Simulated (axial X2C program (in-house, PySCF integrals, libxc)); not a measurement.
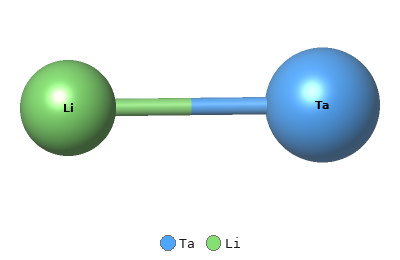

*The molecule at the reference distance of 2.950 Å.*

**TaLi⁺: relativistic diatomic calculation**

- system: TaLi⁺, single determinant with M_S = 3/2 and |Λ| = 2 (not the lowest found).
- method: PBE0, spin-free X2C-1e, Ta dyall-v3z, Li dyall-v3z (cores contracted) (axial X2C program (in-house, PySCF integrals, libxc))

## Results in brief

- outcome: converged
- bond length rₑ: 2.970 Å
- ωₑ: 248.3 cm⁻¹
- energy at the minimum: −15612.47270 hartree
- depth below the fragments: 0.99 eV
- largest ⟨S²⟩ along the curve: 3.93
- hardware: 1 thread of Arm Neoverse N1, 98 GiB of memory available, shared host
- wall time: 18 s
- peak memory: 0.43 GiB

## Notes

Caveats: 9 of the 10 points asked for were kept.

## The input
```
{"zs": [73, 3], "q": 1, "bas": ["dyall-v3z", "dyall-v3z"], "levels": ["PBE0", "HF", "B3LYP", "PBEsol"], "cc": false, "r0": 2.79, "npts": 10, "nst": 2, "ntry": 6, "thr": -0.35}
```

The line is the task of a batch: nuclear charges, charge, bases, the levels to run, a first guess of the distance and further settings. This report covers PBE0 without spin-orbit coupling. The log is that of the reference distance 2.95 Å, started from orbitals converged before.

The run was one of a batch that the task file lists, launched with:
```bash
python <driver script> task.json out
```

## The program's output
```
spin-free X2C-1e  PBE0
basis functions 208  fitting functions 1091  grid points 5087
iter        total energy     max residual
   1     -15612.472696271     9.26e-06
   2     -15612.472696273     5.03e-06
converged
one-electron -21490.82694452  Coulomb 6161.33346142  exact exchange -79.30286330  xc functional -242.96103096  nuclear repulsion 39.28468108
```

## The points of the curve

```
R (Å)    E (hartree)  dipole (D; origin at the first atom, positive when the second is positive)  highest filled (eV)  lowest empty (eV)
2.567  −15612.465963                                                                        6.40               −10.71              −7.85
2.684  −15612.469707                                                                        6.90               −10.60              −7.75
2.773  −15612.471390                                                                        7.28               −10.52              −7.67
2.861  −15612.472331                                                                        7.68               −10.45              −7.60
2.950  −15612.472696                                                                        8.08               −10.38              −7.53
3.053  −15612.472519                                                                        8.56               −10.30              −7.46
3.156  −15612.471882                                                                        9.05               −10.21              −7.38
3.289  −15612.470554                                                                        9.69               −10.08              −7.29
3.451  −15612.468435                                                                       10.49                −9.92              −7.18
```

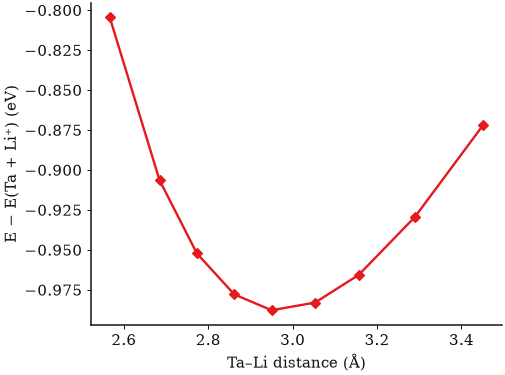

*Energy at 9 bond lengths, for one set of occupations held fixed; the line joins the points.*

A polynomial of degree 6 through 9 points gives rₑ = 2.970 Å, ωₑ = 248.3 cm⁻¹, ωₑxₑ = 2.3 cm⁻¹ and Bₑ = 0.2829 cm⁻¹. The minimum lies 0.99 eV below Ta + Li⁺, each computed as one determinant at the same level.

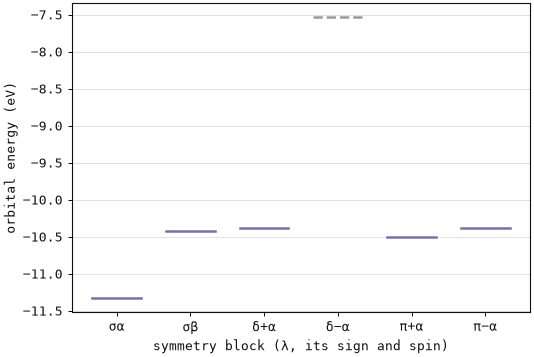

*Orbital energies near the frontier at 2.95 Å, filled (solid) and empty (dashed); a label such as π−α means λ = −1 and α spin.*

The highest filled orbital (δ+α; 100 % Ta d) lies at −10.38 eV, the lowest empty one (δ−α; 100 % Ta d) at −7.53 eV.
